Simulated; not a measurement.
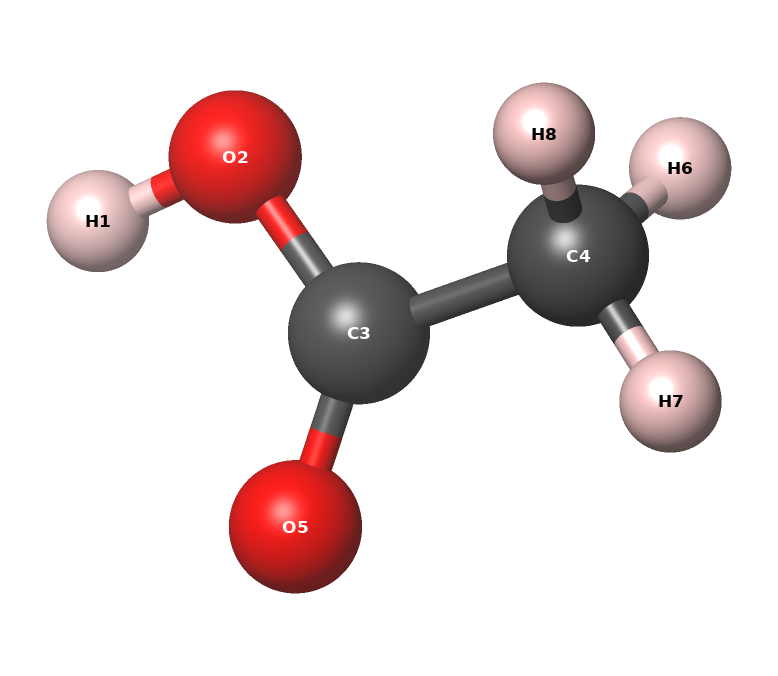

Numbered structure. Computed geometry: PBE0-D4/def2-TZVP optimisation.

### Describe the coordination of atom 2.

O2 has 2 neighbours (H1 at 0.97, C3 at 1.35 Å); the arrangement is bent.

### How are the neighbours of atom 4 arranged?

C4 has 4 neighbours (C3 at 1.50, H6 at 1.09, H7 at 1.09, H8 at 1.09 Å); the arrangement is tetrahedral.

### How are the neighbours of atom 3 arranged?

C3 has 3 neighbours (O2 at 1.35, C4 at 1.50, O5 at 1.20 Å); the arrangement is trigonal planar.

The PBE0-D4/def2-TZVP relaxation behind this (8 atoms in its input) took 3.7 s (wall time) on 4 threads of AMD EPYC 9R45. The host was shared with other jobs. The program was a development build.
